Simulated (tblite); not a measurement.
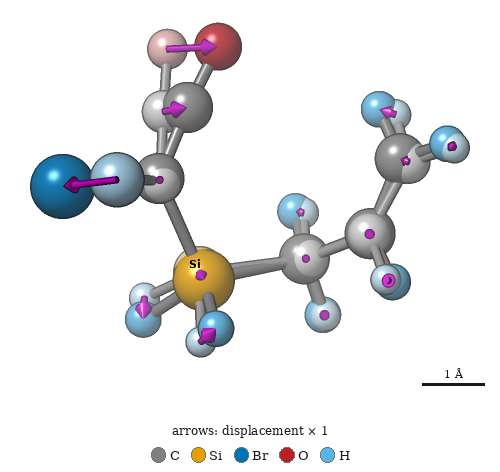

A relaxation of C5H7BrOSi. The starting structure is drawn faded, the final one solid; purple arrows show the displacements, at their true length. The two geometries are superimposed by the best rigid fit.

Style: ball-and-stick. Shown at a tilt.

Level of theory: GFN2-xTB geometry optimisation, gas phase in tblite 0.8.0. 

What did the optimiser do to the structure, and how much energy did it gain?

The energy falls by 0.313 eV in 127 geometry steps. The largest move after the best rigid fit is that of the Br atom, 1.13 Å. By element the largest moves are Br 1.13 Å, O 0.95 Å, H 0.51 Å, C 0.46 Å, Si 0.21 Å. Among the contacts that change: C–Si 1.808 → 1.893 Å, Br–C 1.838 → 1.915 Å, H–Si 1.498 → 1.465 Å, C–Si 1.884 → 1.905 Å. Among the angles between lasting bonds that change: Si–C–Br 123.0° → 115.0°, Si–C–C 118.9° → 125.0°, C–C–O 179.2° → 174.5°. Among other motions, groups turn about C–Si by about 45°.

Timing: the GFN2-xTB geometry optimisation behind this (15 atoms in its input) took 1 s of wall time on one thread of Arm Neoverse V1, with a peak memory of 0.18 GiB. The host was shared, so the time is rough.
